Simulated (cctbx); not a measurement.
# What bonding does to the structure factors of P

P (space group Cmce, No. 64); a = 3.328 Å, b = 11.223 Å and c = 4.521 Å. Static structure factors of the conventional cell, from a PBE density from GPAW (a 450 eV cutoff and 6 × 4 × 6 k-points in the primitive cell), are set against those of free spherical atoms at the same places. The cell and the atoms were relaxed with PBE first. The right panel gives the relative changes of the structure factors for X-rays and for electrons, without the weakest reflections.

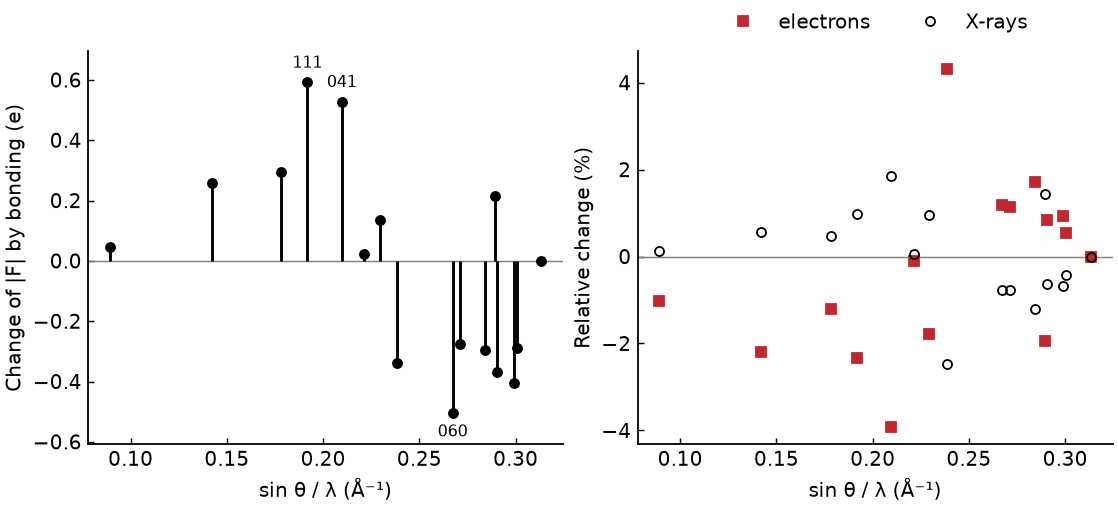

Among the reflections shown the largest change is on 111: |F| goes from 60.09 to 60.69 e, a change of +1.0 %. Electrons feel the nuclei and the electrons together, and at low angles the two nearly cancel, so the same change of density weighs more: for electrons the structure factor of 022 changes by 4.3 %, for X-rays by −2.5 %.

Values given without a source come from calculations.

Wall times in the study that this comes from, which may hold more runs than are used here (P), on shared hosts:

| program | run | level | atoms | k-mesh | cutoff | hardware | wall time |
| --- | --- | --- | --- | --- | --- | --- | --- |
| GPAW | SCF and density | PBE | 4 | 6×4×6 | 450 eV | 8 MPI ranks of Arm Neoverse V2 | 7.3 s |
| cctbx | structure factors | – | – | – | – | 1 thread of Arm Neoverse V2 | 0.25 s |

Each time is that of one step. Some steps read the files of earlier runs, which need not all be listed here.
